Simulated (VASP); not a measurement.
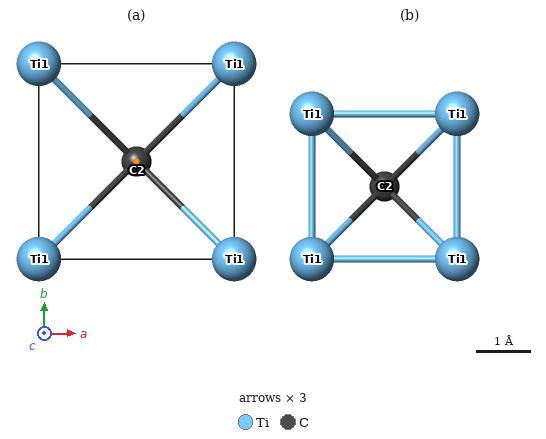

The structure of a crystal of TiC3 (a generated structure, set up in P4/mmm) before (left) and after (right) a relaxation, at one scale. The orange arrows give the displacements (the part carried along by the change of the cell is left out), magnified 3 times.

The picture is a ball-and-stick view of the cell of the calculation, seen along the c axis.

The run lets cell and atoms move.

All numbers below come from VASP, Kohn-Sham DFT of a periodic cell, PBE, VASP PAW PBE potentials, recommended.

The input:
```
PREC     = Normal         # precision mode
ENCUT    = 520            # plane-wave cutoff, eV
EDIFF    = 1E-4           # SCF threshold, eV
ISMEAR   = 0              # smearing method
SIGMA    = 0.15           # smearing width, eV
LREAL    = F              # projectors in reciprocal space
LASPH    = T              # aspherical terms in the spheres
NELM     = 60             # most SCF steps
ALGO     = Fast           # electronic algorithm
ISIF     = 3              # what is computed and relaxed
LWAVE    = F              # write WAVECAR
LCHARG   = F              # write CHGCAR
GGA      = PE             # functional
IBRION   = 2              # ionic algorithm
NSW      = 24             # ionic steps
EDIFFG   = -0.08          # ionic threshold
```

Run as
```bash
cat potpaw_PBE.64/Ti_sv/POTCAR potpaw_PBE.64/C/POTCAR > POTCAR
mpirun -np 1 vasp_std > vasp.out
```

What changed between the two?

Answer. The relaxation stopped without meeting its thresholds, so the last structure isn't shown to be converged. The energy falls by 6.597 eV per cell of the calculation in 23 geometry steps. The largest force component goes from 0.024 to 0.7 eV/Å. The pressure goes from −35.56 to 10.18 GPa. The largest moves relative to the cell, 0.25 Å, are those of C atoms. Ti stays in place. The drawn cell changes as follows: a = b 3.652 → 2.717 Å (−25.6 %), c 4.672 → 4.190 Å (−10.3 %); the volume changes by −50.4 %. Some distances before and after: Ti–Ti 3.652 → 2.717 Å, C–C 2.805 → 2.056 Å, C–C 2.194 → 1.466 Å, C–Ti 2.864 → 2.355 Å. New bonds form: C–C (2.19 → 1.47 Å). Bond angles that change, for instance: Ti–C–Ti 128.7° → 109.3°, Ti–C–Ti 79.2° → 70.5°. The space group stays P4/mmm (No. 123). The volume changes by over a tenth within one run on a fixed set of plane waves, so the end point should be relaxed again from the new cell.

The PBE cell relaxation behind this (4 atoms in its input) lasted 2.6 min of wall time on one MPI rank of Intel Xeon Platinum 8488C (Sapphire Rapids). The host was shared, so the time is rough.
